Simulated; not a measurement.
**Hg2H2O: from a guess to a relaxed structure**

Aim: relax a trial structure of Hg2H2O and see where it ends.

Program: an electronic-structure code. Level of theory: DFT PBE, scalar-relativistic, plane waves, PAW. These are calculated values, not measurements.

2 further runs of the same task are left out: 1 that didn't finish, 1 set aside as unsound or not needed.

### Step 1. The starting structure

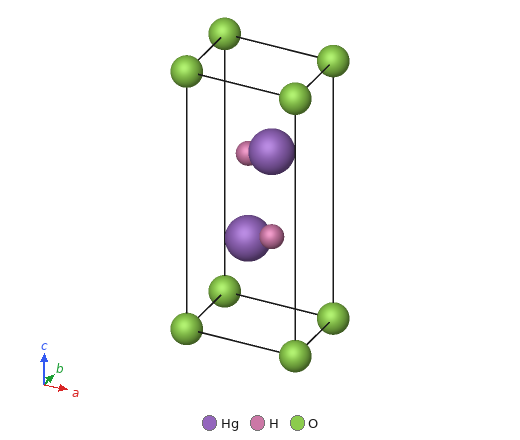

The starting structure, seen slightly off an axis (mercury purple, hydrogen pink, oxygen green). Atoms on the faces are drawn again on the opposite ones.

Structure file:

```cif
data_structure
_symmetry_space_group_name_H-M 'P-3m1'
_symmetry_Int_Tables_number 164
_cell_length_a 3.6577
_cell_length_b 3.6577
_cell_length_c 6.4023
_cell_angle_alpha 90.000
_cell_angle_beta 90.000
_cell_angle_gamma 120.000
_cell_volume 74.18
loop_
_atom_site_label
_atom_site_type_symbol
_atom_site_symmetry_multiplicity
_atom_site_Wyckoff_symbol
_atom_site_fract_x
_atom_site_fract_y
_atom_site_fract_z
_atom_site_occupancy
Hg1 Hg 2 d 0.33333 0.66667 0.29000 1
H1 H 2 d 0.33333 0.66667 0.62000 1
O1 O 1 a 0.00000 0.00000 0.00000 1
```

The cell is invented: species swapped into a database cell of La2SeO2 (P-3m1, No. 164), with Hg on the La sites, O on the Se sites and H on the O sites. Lengths come from tabulated atomic sizes and are only a guess.

### Step 2. The guess as it stands, on a coarse mesh

input.yaml

```yaml
crystal:
  lattice:
    - [3.65770156, 0.0, 0.0]
    - [-1.82885078, 3.16766247, 0.0]
    - [0.0, 0.0, 6.40232796]
  atoms:
    - { symbol: Hg, position: [0.33333333, 0.66666667, 0.28999999] }
    - { symbol: Hg, position: [0.66666667, 0.33333333, 0.71000001] }
    - { symbol: H, position: [0.33333333, 0.66666667, 0.62] }
    - { symbol: H, position: [0.66666667, 0.33333333, 0.38] }
    - { symbol: O, position: [0.0, 0.0, 0.0] }
basis:
  ecutwfc: 420
kpoints:
  mp_grid: { grid: [6, 6, 4] }
hamiltonian:
  xc: pbe
scf:
  occupations: { method: gaussian, width: 0.1 }
  lower_state_search: "off"
output:
  forces: true
  stress: true
  eigenvalues: true
```

Command:

```
$ dft run input.yaml --threads 1 --pin off --max-ram 2048MiB --backend cpu --events-out ev --progress --plain --runs-dir out
```

Standard output, shortened:

```text
Warning: RAYON_NUM_THREADS=1 ignored (pool sized by the plan → 1); use --threads N
[...]
Pseudopotentials: kind: paw
Pseudopotential: Hg, paw, valence charge 20, recommended cutoff 420 eV (normal), Hg.paw
Pseudopotential: H, paw, valence charge 1, recommended cutoff 420 eV (normal), H.paw
Pseudopotential: O, paw, valence charge 6, recommended cutoff 420 eV (normal), O.paw
Functional definition: PBE
[...]
Crystal: 5 atoms, lattice volume = 74.180 Å³
Basis set: ecut = 420 eV, 1461 PW (Γ), exchange–correlation on 50×50×90 points (8 copies of the dense FFT grid, shifted against one another)
Bands: 29, of which v1, the nominal top of the filled ones, is band 24 counted from 1 (23 counted from 0)
Symmetry: 12 space group operations
[...]
SCF converged after 7 iterations
Free energy (F): -28220.520250 eV
[...]
E sigma→0 (E₀):  -28220.516443 eV
Entropy (-TS):   -0.007615 eV (-1.523 meV/atom)
Fermi energy:    8.686160 eV
[...]
--- Forces (eV/Å), atoms counted from 1 ---
  atom   1  Hg    -0.00000000    -0.00000000    -1.67725977
  atom   2  Hg     0.00000000     0.00000000     1.67725977
  atom   3  H      0.00000000     0.00000000     0.13793394
  atom   4  H     -0.00000000    -0.00000000    -0.13793394
  atom   5  O      0.00000000    -0.00000000     0.00000000
[...]
--- Stress (GPa, compression-positive) ---
       -5.794126      -0.000000       0.000000
       -0.000000      -5.794126       0.000000
       -0.000000       0.000000     -11.676602
  P = ⅓ Tr σ = -7.7550 GPa (-77.550 kbar)
--- Band table (eV; the first three rows and the last of 24) ---
[...]
```

Run time: 2.5 s. Hardware: 1 thread of Arm Neoverse V2, shared host; peak memory 0.33 GiB.

Read-out: pressure -7.8 GPa, largest force 1.68 eV/Å, gap on this mesh none (metal). A guess like this is first relaxed loosely on the coarse mesh.

(Part 1 of 4 ends here.)
